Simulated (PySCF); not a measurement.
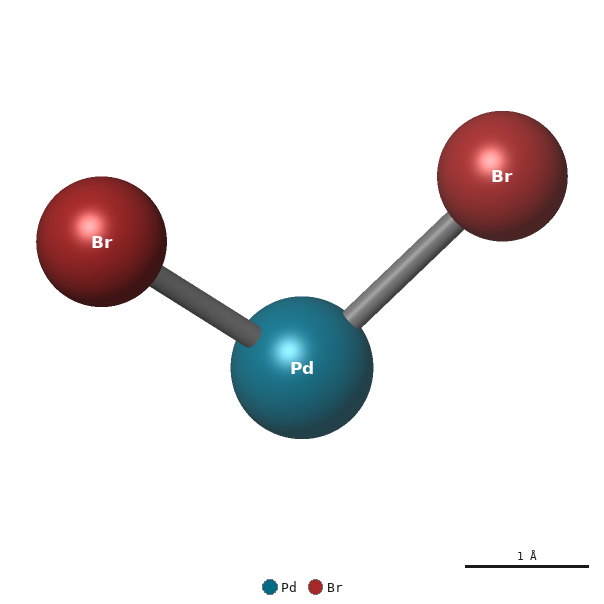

A ball-and-stick model of a molecule. Every bond is drawn as one stick, whatever its order.

The species is neutral and a spin singlet. The computed structure is the end point of a PBE0/def2-SVP with core potentials optimisation.

> Give the formula.

PdBr₂, 3 atoms: 1 palladium and 2 bromine.

> Count the bonded pairs by element.

2 Br–Pd. Sticks follow a distance rule.

> Give the symmetry (Schoenflies symbol).

C2v.

More results for the same structure follow; atom numbers are the same in all pictures, views and colours differ.

Shape

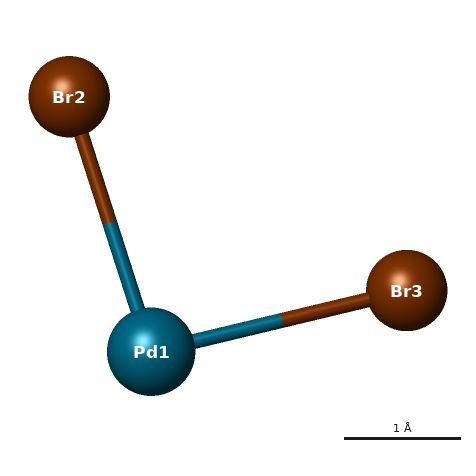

List the bonds and their lengths.

```tsv
bond	length (Å)
Pd1–Br2	2.318
Pd1–Br3	2.318
```

Charges

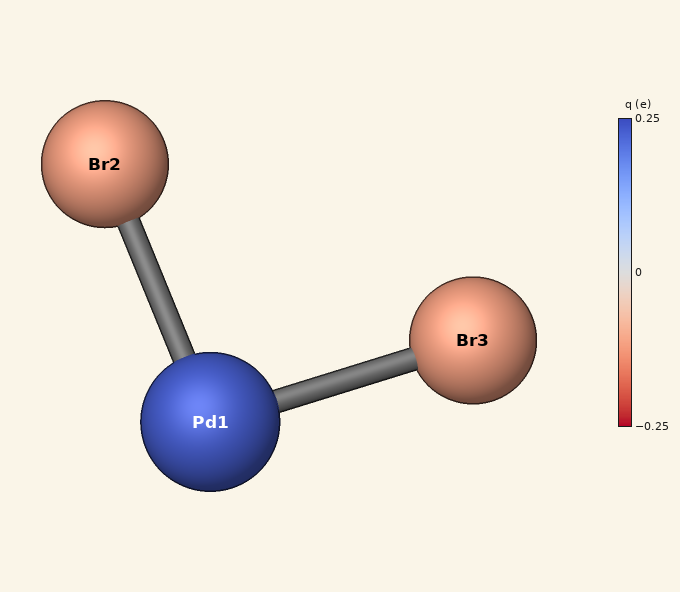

Atoms are coloured by their Mulliken charges. Method: RKS-based PBE0, Pd def2-SVP with ECP28, Br def2-SVP; scalar-relativistic core potentials; density fitting (PySCF 2.14.0).

List the Mulliken charges.

```json
{"atom": "Pd1", "value (e)": "0.23"}
{"atom": "Br2", "value (e)": "−0.11"}
{"atom": "Br3", "value (e)": "−0.11"}
```

Vibrations

Harmonic vibrations computed with RKS-based PBE0, Pd def2-SVP with ECP28, Br def2-SVP; scalar-relativistic core potentials; density fitting (PySCF 2.14.0) at a stationary point of the same level.

> List the wavenumbers.

3 modes: 77, 282, 284 cm⁻¹.

Dipole moment

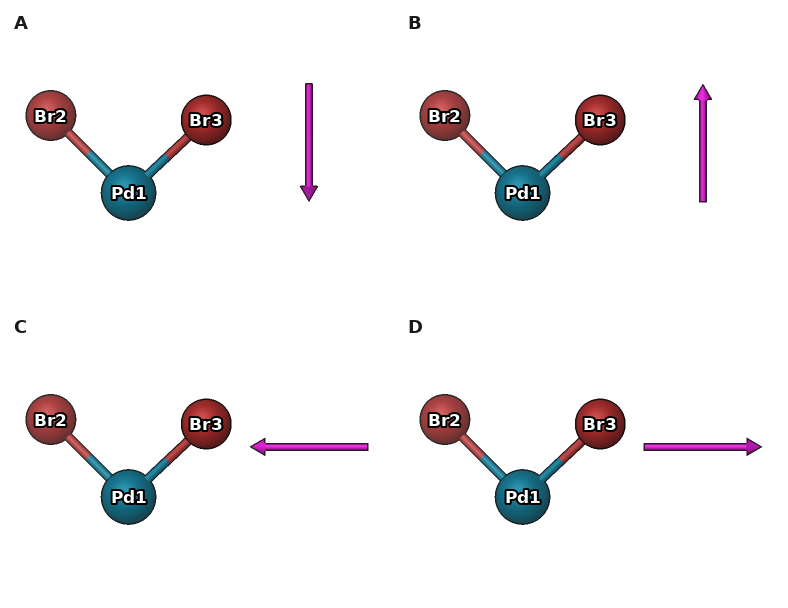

The same molecule four times, each with an arrow. Method: RKS-based PBE0, Pd def2-SVP with ECP28, Br def2-SVP; scalar-relativistic core potentials; density fitting (PySCF 2.14.0).

> Which arrow points along the dipole moment, from the negative to the positive end?

A. The dipole moment is 2.85 D; it points from the side of Br2, Br3 to the side of Pd1 (the outermost atoms at the two ends).

This isn't the lowest structure that the search found: a triplet minimum of D∞h symmetry lies 6 kJ/mol lower at the level of the geometry. Mulliken values depend strongly on the basis set and can even reverse the polarity of a bond.

Timing: of two of the runs behind this (PySCF; inputs of 3 atoms), the shorter needed 20 s of wall time and the longer 48 s, on 2 to 4 threads of Arm Neoverse N1 (where recorded). Some hosts were shared with other jobs.
